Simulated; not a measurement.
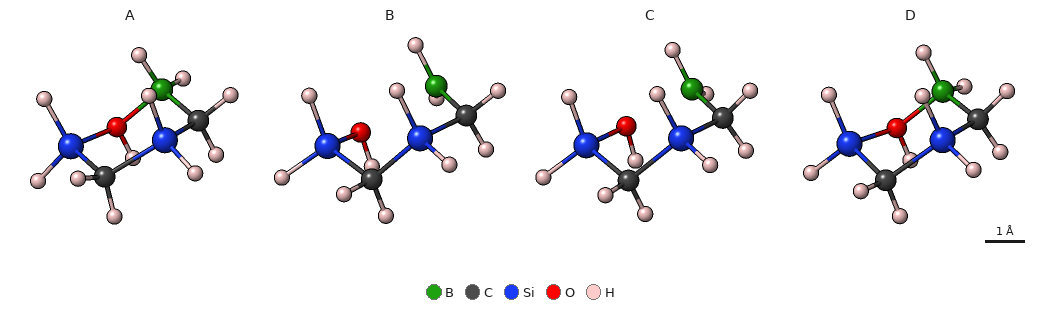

4 geometries from one relaxation of C₂H₁₁BOSi₂, in shuffled order. Style: ball-and-stick. Shown from a free direction.

The run was meant to prepare an end point of a later path (torsion) calculation, from a guessed geometry; whether the relaxed structure still is that end point isn't judged here.

Theory: RKS PBE0-D4/STO-3G. (no spin polarisation; force threshold 0.015 eV/Å; at most 40 steps)

Order the frames from highest to lowest energy.

Answer. B, C, D, A. They are steps 0, 2, 5, 11, at +61.5 kcal/mol, +26.5 kcal/mol, +1.79 kcal/mol relative to the last. Over 11 geometry steps the energy falls by 61.5 kcal/mol. Largest force component: 4.7 eV/Å at the start, 0.0082 eV/Å at the end. An H atom moves most after the best rigid fit: 0.62 Å. Largest moves by element: H 0.62 Å, O 0.52 Å, B 0.41 Å, C 0.32 Å, Si 0.14 Å. Near-neighbour distances that change, for instance: B–O 2.464 → 1.589 Å, B–Si 3.267 → 2.864 Å, C–Si 1.768 → 1.883 Å, C–H 1.161 → 1.094 Å. New bonds form: B–O (2.46 → 1.59 Å). Bond angles that change, for instance: C–B–H 123.7° → 113.2°, Si–C–H 116.4° → 109.9°, O–Si–H 109.3° → 103.0°. Among other motions, torsion angles change about C–Si by about 25°, C–Si by about 20°. Cost: 68 s on 1 thread of Arm Neoverse V1 (shared host), peak memory 0.16 GiB.

Limits of the set-up: STO-3G is a minimal basis, so the numbers are rough.
